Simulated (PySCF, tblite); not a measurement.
# C5H10GeN2: geometry, infrared bands and NMR shifts

What infrared bands and NMR shifts should C5H10GeN2 (`CN[C@@H]1C[C@@H](C#N)[GeH2]1`) show?

The runs use tblite 0.8.0 and PySCF 2.14.0, with density-fitted response routines of our own; the level of theory stands in each step. All values are computed, except where a source is named. Atoms count from 0, in the outputs and in this text.

## 1. The molecule as given

18 atoms, charge 0, multiplicity 1; geometry from: force field or distance geometry start.

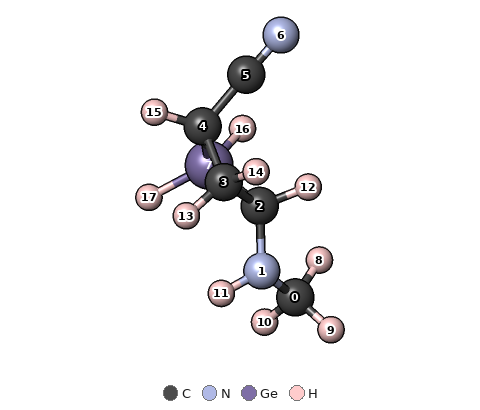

The starting geometry (carbon dark grey, nitrogen light blue, germanium purple, hydrogen pink), atoms numbered.

## 2. Optimising the geometry with GFN2-xTB

Job settings and geometry (Å):

```
{"job": {"kind": "relax", "xc": "GFN2-xTB", "basis": "xTB"}, "charge": 0, "multiplicity": 1}
C      2.472100     0.556300    -0.779900
N      1.561800    -0.238000    -0.013200
C      0.211300     0.169400    -0.054200
C     -0.671800    -0.714200     0.774400
C     -1.845000    -0.513400    -0.117600
C     -2.635700     0.678800     0.211200
N     -3.235800     1.613000     0.492300
Ge    -0.760900    -0.139000    -1.674700
H      1.940600     1.457300    -1.172800
H      3.314000     0.921000    -0.172800
H      2.882500    -0.004200    -1.641200
H      1.732500    -1.251800    -0.062500
H      0.130900     1.238600     0.295600
H     -0.257800    -1.760900     0.792400
H     -0.799400    -0.268800     1.798300
H     -2.479200    -1.429200    -0.227900
H     -1.143600     1.099900    -2.512400
H     -0.425200    -1.408600    -2.476300
```

The run is started by

```console
OMP_NUM_THREADS=1 python probes_run.py task.json out
```

The driver reads the jobs from task.json and runs them one after another.

The program printed:

```text
step      E/eV     max force
  0    -638.26305    3.946
  1    -638.64168    2.018
  2    -638.67468    6.312
  3    -638.87089    1.077
  4    -638.93098    0.878
  5    -638.99379    0.557
  6    -639.01223    0.388
  7    -639.04396    0.518
  8    -639.06072    0.539
  9    -639.07379    0.302
 10    -639.08118    0.197
 11    -639.08845    0.266
 12    -639.09558    0.255
 13    -639.10142    0.172
 14    -639.10541    0.127
 15    -639.10898    0.170
 16    -639.11303    0.209
 17    -639.11719    0.176
 18    -639.12066    0.158
 19    -639.12340    0.120
 20    -639.12611    0.166
 21    -639.12932    0.184
 22    -639.13283    0.150
 23    -639.13644    0.159
 24    -639.14001    0.153
 25    -639.14341    0.167
 26    -639.14657    0.153
 27    -639.14931    0.107
 28    -639.15169    0.099
 29    -639.15425    0.161
 30    -639.15731    0.195
 31    -639.16052    0.147
 32    -639.16334    0.125
 33    -639.16566    0.104
 34    -639.16813    0.156
 35    -639.17142    0.178
 36    -639.17536    0.154
 37    -639.17910    0.158
 38    -639.18218    0.136
 39    -639.18497    0.154
 40    -639.18811    0.168
 41    -639.19158    0.200
 42    -639.19326    0.268
 43    -639.19716    0.154
 44    -639.19950    0.136
 45    -639.20254    0.115
 46    -639.20559    0.184
 47    -639.21000    0.195
 48    -639.21388    0.120
 49    -639.21706    0.138
 50    -639.22082    0.215
 51    -639.22507    0.267
 52    -639.23174    0.216
 53    -639.23597    0.163
 54    -639.24077    0.147
 55    -639.24356    0.142
 56    -639.24517    0.147
 57    -639.24739    0.090
 58    -639.24920    0.088
 59    -639.25093    0.078
 60    -639.25199    0.083
 61    -639.25352    0.092
 62    -639.25489    0.086
 63    -639.25620    0.074
 64    -639.25724    0.076
 65    -639.25852    0.075
 66    -639.26017    0.085
 67    -639.26186    0.100
 68    -639.26302    0.079
 69    -639.26372    0.068
 70    -639.26417    0.078
 71    -639.26471    0.077
 72    -639.26543    0.064
 73    -639.26650    0.047
 74    -639.26693    0.041
 75    -639.26725    0.046
 76    -639.26752    0.045
 77    -639.26789    0.040
 78    -639.26821    0.032
 79    -639.26846    0.033
 80    -639.26868    0.036
 81    -639.26891    0.032
 82    -639.26912    0.022
 83    -639.26925    0.021
 84    -639.26932    0.020
 85    -639.26938    0.021
 86    -639.26945    0.019
 87    -639.26953    0.018
 88    -639.26960    0.022
 89    -639.26966    0.017
 90    -639.26969    0.013
 91    -639.26972    0.014
 92    -639.26975    0.018
 93    -639.26979    0.020
 94    -639.26982    0.012
 95    -639.26986    0.012
 96    -639.26990    0.013
 97    -639.26994    0.018
 98    -639.26997    0.013
 99    -639.26999    0.007
```

Along the way: (not every step is listed)

```tsv
step	energy from step 0 (eV)	largest force (eV/Å)
0	0.0000	3.9458
1	-0.3786	2.0185
2	-0.4116	6.3118
3	-0.6078	1.0767
4	-0.6679	0.8784
5	-0.7307	0.5566
6	-0.7492	0.3875
7	-0.7809	0.5181
8	-0.7977	0.5388
16	-0.8500	0.2085
24	-0.8770	0.1529
32	-0.9003	0.1249
40	-0.9251	0.1683
48	-0.9508	0.1202
56	-0.9821	0.1466
64	-0.9942	0.0758
72	-1.0024	0.0637
80	-1.0056	0.0360
88	-1.0065	0.0218
94	-1.0068	0.0124
95	-1.0068	0.0124
96	-1.0068	0.0135
97	-1.0069	0.0185
98	-1.0069	0.0134
99	-1.0069	0.0067
```

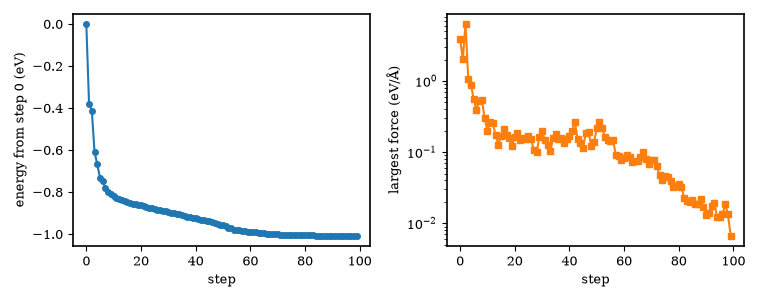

Energy and force, step by step.

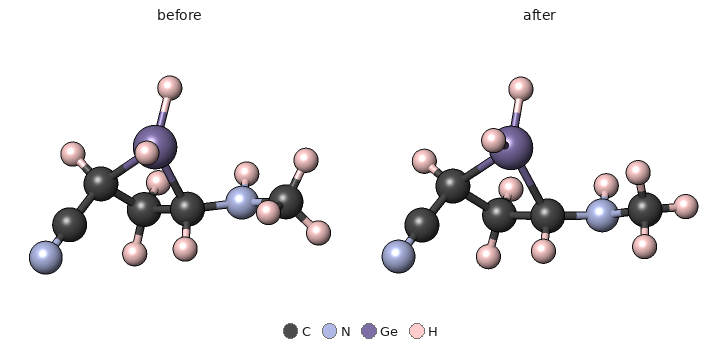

The geometry before (left) and after (right).

Close pairs (by a distance rule), those that changed most:

```tsv
bond	before (Å)	after (Å)	change (Å)
C2–Ge7	1.915	2.087	+0.172
C4–Ge7	1.934	2.033	+0.099
C3–C4	1.487	1.542	+0.055
C4–C5	1.468	1.424	-0.044
C2–H12	1.128	1.094	-0.034
C3–H13	1.126	1.092	-0.033
C3–H14	1.124	1.091	-0.033
C2–C3	1.499	1.528	+0.029
```

The next job starts from the end point, and lists it.

## 3. Harmonic vibrations with GFN2-xTB

Job settings and geometry (Å):

```
{"job": {"kind": "ir", "xc": "GFN2-xTB", "basis": "xTB"}, "charge": 0, "multiplicity": 1}
C      2.568623     0.616258    -0.717725
N      1.689267    -0.122576     0.151029
C      0.330587     0.207423    -0.014604
C     -0.678936    -0.639860     0.759068
C     -1.927268    -0.550207    -0.141726
C     -2.711245     0.597931     0.164474
N     -3.309331     1.550254     0.386986
Ge    -0.755046    -0.165787    -1.757154
H      2.521571     1.673230    -0.455303
H      3.590268     0.265232    -0.594502
H      2.270154     0.513144    -1.779289
H      1.840268    -1.122680     0.059086
H      0.188003     1.269666     0.203644
H     -0.334585    -1.675671     0.800293
H     -0.839645    -0.291282     1.780431
H     -2.558585    -1.439209    -0.118709
H     -1.365629     0.800034    -2.762995
H     -0.527231    -1.479583    -2.504181
```

The program printed:

```text
mode    cm-1     km/mol
  1      51.8      1.26
  2      99.5      3.30
  3     111.2      2.92
  4     161.7      2.67
  5     192.4      3.37
  6     239.0      5.09
  7     260.3     10.05
  8     314.8     62.96
  9     391.2      7.67
 10     397.6      0.37
 11     458.9    157.46
 12     492.7     74.01
 13     515.9    136.76
 14     553.6     37.38
 15     576.5     17.06
 16     674.1     83.63
 17     770.0    528.83
 18     815.1     11.76
 19     879.6     10.15
 20     944.1     12.07
 21    1000.6     25.77
 22    1012.9     43.82
 23    1054.5      1.81
 24    1071.5      7.14
 25    1104.5     12.80
 26    1119.8      5.41
 27    1130.7     53.66
 28    1183.3     29.23
 29    1231.5     28.05
 30    1241.8      4.26
 31    1262.4      5.96
 32    1311.6     12.34
 33    1404.8     51.98
 34    1417.4      8.52
 35    1470.3      4.25
 36    1483.2      1.98
 37    1487.0     10.62
 38    1760.9    368.32
 39    1881.9    608.28
 40    2380.4    322.94
 41    2778.1     72.76
 42    2918.1     28.18
 43    2951.9     11.65
 44    2964.8     56.41
 45    2981.5     41.34
 46    3006.8     23.37
 47    3037.6     26.27
 48    3350.5      4.73
```

Which atoms move in the most intense modes:

```tsv
cm⁻¹	km/mol	atoms
459	157.5	H16 24 %, C2 17 %, N1 13 %
493	74.0	C3 15 %, H16 14 %, H17 12 %, C5 11 %
516	136.8	H17 52 %
674	83.6	C4 46 %, H15 14 %
770	528.8	H17 39 %, H16 32 %, H11 14 %
1761	368.3	H17 61 %, H16 37 %
1882	608.3	H16 61 %, H17 37 %
2380	322.9	C5 60 %, N6 39 %
```

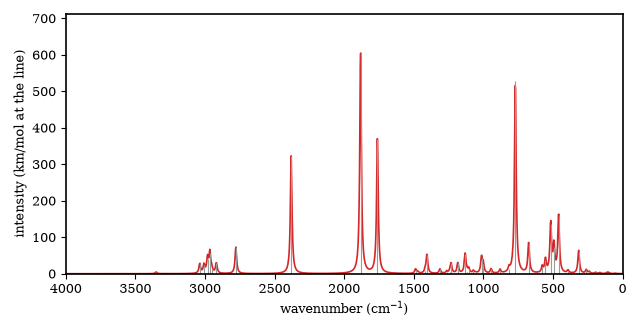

The infrared spectrum from these modes, unscaled. Lines are broadened to a width of 14 cm⁻¹ (Lorentzian).

## 4. NMR shieldings: PBE0/pcSseg-1

The job, as its differences from that of step 3:

```diff
@@ -1,2 +1,2 @@
-{"job": {"kind": "ir", "xc": "GFN2-xTB", "basis": "xTB"}, "charge": 0, "multiplicity": 1}
+{"job": {"kind": "nmr", "xc": "PBE0", "basis": "pcSseg-1"}, "charge": 0, "multiplicity": 1}
 C      2.568623     0.616258    -0.717725
```

Method: GIAO PBE0/pcSseg-1 NMR shielding, non-relativistic, gas phase.

The program printed:

```text
coarse grid: 68280 points
cycle   1  E = -2382.0178732970  dE =  3.537e-01  |g| = 9.613e-01  |ddm| = 4.000e+00
cycle   2  E = -2381.8489518940  dE =  1.689e-01  |g| = 1.272e+00  |ddm| = 1.610e+00
cycle   3  E = -2382.0902002260  dE = -2.412e-01  |g| = 3.689e-01  |ddm| = 1.252e+00
cycle   4  E = -2382.1175086869  dE = -2.731e-02  |g| = 1.014e-01  |ddm| = 2.972e-01
cycle   5  E = -2382.1192396711  dE = -1.731e-03  |g| = 2.906e-02  |ddm| = 1.062e-01
cycle   6  E = -2382.1194538704  dE = -2.142e-04  |g| = 6.578e-03  |ddm| = 3.626e-02
cycle   7  E = -2382.1194622672  dE = -8.397e-06  |g| = 1.413e-03  |ddm| = 7.978e-03
final grid: 144784 points
cycle   8  E = -2382.1194200515  dE =  2.475e-08  |g| = 1.622e-03  |ddm| = 4.198e-03
cycle   9  E = -2382.1194195988  dE =  4.527e-07  |g| = 2.235e-03  |ddm| = 3.768e-03
cycle  10  E = -2382.1194206330  dE = -1.034e-06  |g| = 4.791e-04  |ddm| = 2.057e-03
cycle  11  E = -2382.1194206816  dE = -4.860e-08  |g| = 1.077e-04  |ddm| = 4.057e-04
cycle  12  E = -2382.1194206837  dE = -2.101e-09  |g| = 5.284e-06  |ddm| = 8.230e-05
cycle  13  E = -2382.1194206837  dE = -6.821e-12  |g| = 3.511e-06  |ddm| = 9.352e-06
converged SCF energy = -2382.1194206837

GIAO shielding tensors (ppm)
atom      isotropic    diamagn.    paramagn.     s11        s22        s33       span
  0 C      145.987     245.261     -99.274    118.044    136.042    183.874     65.831
  1 N      195.336     320.376    -125.040    170.957    192.707    222.344     51.387
  2 C      109.200     246.614    -137.414     49.437    129.362    148.801     99.364
  3 C      146.268     246.653    -100.385    123.889    149.589    165.324     41.435
  4 C      178.896     256.076     -77.180    169.240    178.640    188.808     19.567
  5 C       58.248     259.999    -201.751    -65.141    -53.874    293.757    358.898
  6 N      -28.607     340.565    -369.172   -202.635   -161.164    277.978    480.613
  7 Ge    1433.294    2756.996   -1323.702   1310.661   1439.438   1549.783    239.123
  8 H       29.223      28.808       0.416     25.257     26.592     35.821     10.563
  9 H       28.753      27.444       1.308     24.234     26.171     35.853     11.619
 10 H       29.615      29.305       0.310     26.300     28.832     33.712      7.412
 11 H       31.375      34.408      -3.033     22.779     32.917     38.428     15.649
 12 H       27.269      32.170      -4.901     23.155     28.942     29.712      6.557
 13 H       29.501      32.428      -2.927     26.093     28.626     33.785      7.692
 14 H       28.738      30.592      -1.853     24.244     26.658     35.314     11.070
 15 H       29.504      29.647      -0.142     23.925     27.573     37.014     13.089
 16 H       26.304      29.058      -2.754     19.920     21.362     37.630     17.710
 17 H       26.846      29.770      -2.924     21.185     22.233     37.121     15.937
```

Run time: 85 s. Hardware: 1 thread of Arm Neoverse N1, shared host; peak memory 0.95 GiB.

The references, computed at this level on geometries of the same kind, shield at (ppm): ¹H TMS 31.72, ¹³C TMS 186.9, ¹⁵N NH3 267.7, ⁷³Ge GeMe4 1331. Their shielding less the atom's gives the shift. The references are single molecules in the gas phase, so shifts against H2O, NH3, PH3, H3PO4 or CFCl3 are not on the usual liquid scales and can be off by tens of ppm. Atoms listed in one row are averaged.

```tsv
atoms	environment	σ (ppm)	δ (ppm)
C5	nitrile carbon	58.2	128.7
C2	sp3 CH bonded to Ge and N	109.2	77.7
C0	methyl carbon bonded to N	146.0	40.9
C3	sp3 CH2 in a ring	146.3	40.7
C4	sp3 CH bonded to Ge, α to a nitrile	178.9	8.0
H16	hydrogen on a germanium bonded to 2 C, in a 4-membered ring	26.30	5.41
H17	hydrogen on a germanium bonded to 2 C, in a 4-membered ring	26.85	4.87
H12	hydrogen on an sp3 CH bonded to Ge and N	27.27	4.45
H14	hydrogen on an sp3 CH2 in a ring	28.74	2.98
H8, H9, H10	hydrogen on a methyl carbon bonded to N	29.20	2.52
H13	hydrogen on an sp3 CH2 in a ring	29.50	2.22
H15	hydrogen on an sp3 CH bonded to Ge, α to a nitrile	29.50	2.21
H11	hydrogen on an amine nitrogen	31.37	0.34
N6	nitrile nitrogen	-28.6	296.3
N1	amine nitrogen	195.3	72.4
Ge7	germanium bonded to 2 C, 2 H, in a 4-membered ring	1433	-102
```

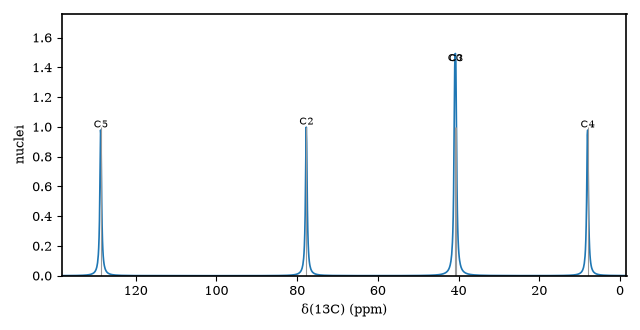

¹³C lines at the computed shifts, without couplings. Lines are broadened to a width of 0.48 ppm (Lorentzian).

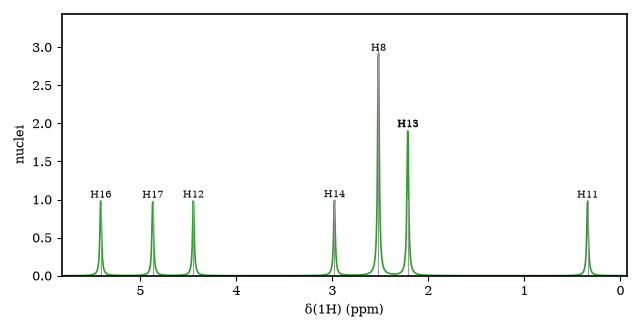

¹H lines at the computed shifts, without couplings. Lines are broadened to a width of 0.02 ppm (Lorentzian).

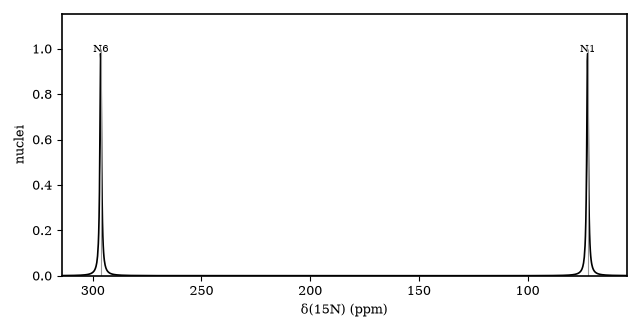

¹⁵N lines at the computed shifts, without couplings. Lines are broadened to a width of 0.90 ppm (Lorentzian).

Charges from the same density, by scheme (e):

```tsv
atoms	Mulliken	IAO	Hirshfeld	ESP fit
C0	-0.12	-0.30	-0.07	-0.12
N1	-0.43	-0.36	-0.15	-0.65
C2	-0.24	-0.17	-0.03	0.16
C3	-0.06	-0.25	-0.07	-0.36
C4	-0.55	-0.38	-0.09	-0.18
C5	0.15	0.13	0.07	0.36
N6	-0.26	-0.28	-0.25	-0.50
Ge7	0.37	0.47	0.31	0.14
```

Hirshfeld charges:

C0 -0.07; N1 -0.15; C2 -0.03; C3 -0.07; C4 -0.09; C5 0.07; N6 -0.25; Ge7 0.31; H8 0.05; H9 0.05; H10 0.02; H11 0.11; H12 0.04; H13 0.05; H14 0.05; H15 0.05; H16 -0.06; H17 -0.07

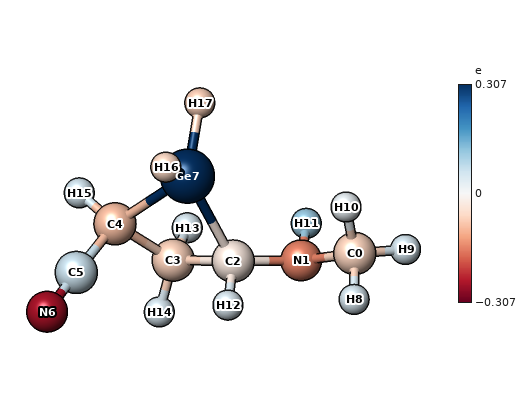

Hirshfeld charges, as colours on the atoms.

Mayer bond orders: C0–N1 0.99, N1–C2 1.00, C2–C3 0.95, C3–C4 0.95, C4–C5 0.97, C5–N6 3.04, C4–Ge7 0.82, Ge7–C2 0.87.

Ring of atoms C2, C3, C4, Ge7: NICS(0) -2.8, NICS(1) -1.9, NICS(1)zz 2.6 ppm (means of both faces).

The fields below are evaluated on a grid from the run's orbitals.

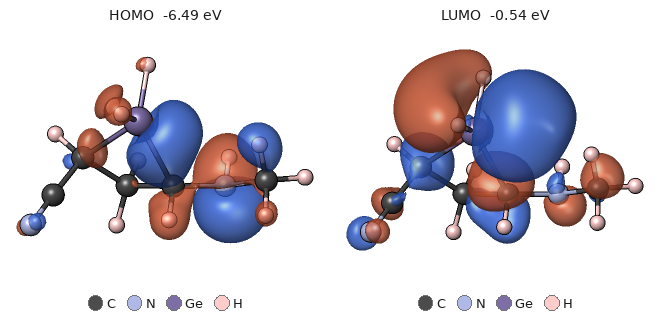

Frontier orbitals at PBE0/pcSseg-1; each surface holds 70 % of the orbital's density, blue and red mark the sign.

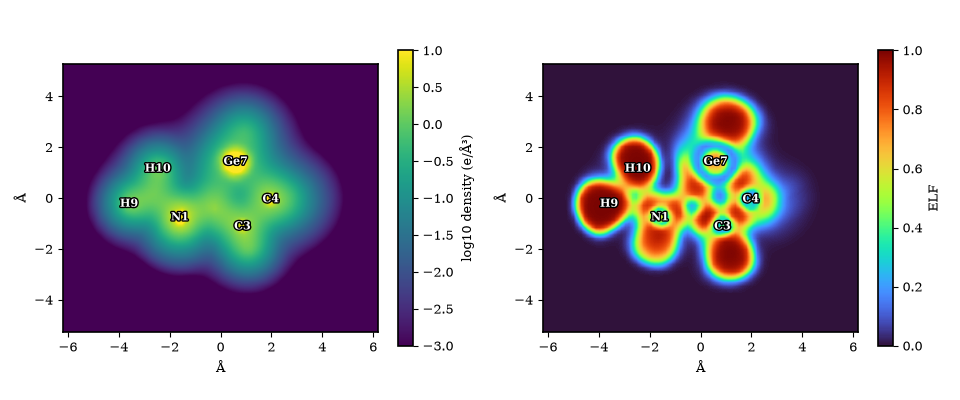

Density (left) and ELF (right) in a plane through or near 6 of the atoms.

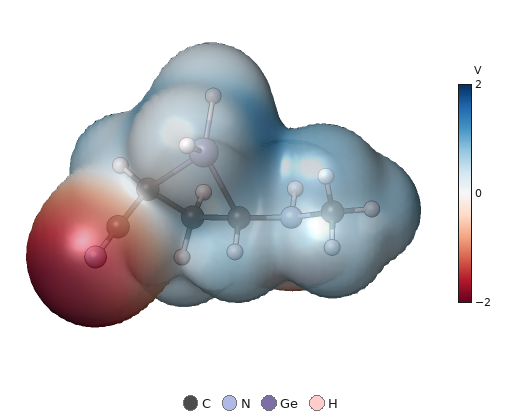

Electrostatic potential on the surface of density 0.002 e/bohr³; red is low, blue high. It runs from -2.00 V near N6 to 1.74 V near H11.

## 5. Summary of results

| quantity | value |
| --- | --- |
| strongest single infrared mode (GFN2-xTB) | 1882 cm⁻¹, 608 km/mol |
| zero-point energy (GFN2-xTB) | 85.6 kcal/mol |
| ¹³C shifts against TMS (PBE0/pcSseg-1) | 128.7, 77.7, 40.9, 40.7, 8.0 ppm |
| ¹H shifts against TMS (PBE0/pcSseg-1, means over atoms taken as alike) | 5.41, 4.87, 4.45, 2.98, 2.52, 2.22, 2.21, 0.34 ppm |
| ¹⁵N shifts against NH3 (PBE0/pcSseg-1) | 296.3, 72.4 ppm |
| ⁷³Ge shifts against GeMe4 (PBE0/pcSseg-1) | -102 ppm |
| surface potential, least and greatest | -2.00 V and 1.74 V |

What this shows: The optimisation took 99 steps and gained 1.007 eV; among the close pairs (by a distance rule), C2–Ge7 changed most, from 1.915 to 2.087 Å. All 48 modes are real, so the xTB geometry is a minimum. The strongest single mode, at 1882 cm⁻¹, moves mainly H16 and H17. Unscaled tight-binding wavenumbers are off by several per cent, some by more. Its intensities can rank the bands wrongly. At PBE0/pcSseg-1: Shielding is most anisotropic at N6 (span 481 ppm, paramagnetic term -369 ppm). At PBE0/pcSseg-1, counted by nearest atom on the grid, the HOMO lies on N1 43 %; Ge7 15 %, the LUMO on Ge7 24 %; H16, H17 about 14 % each. Spin-orbit coupling is left out, which matters for shieldings and couplings at and beside the heavy atoms.
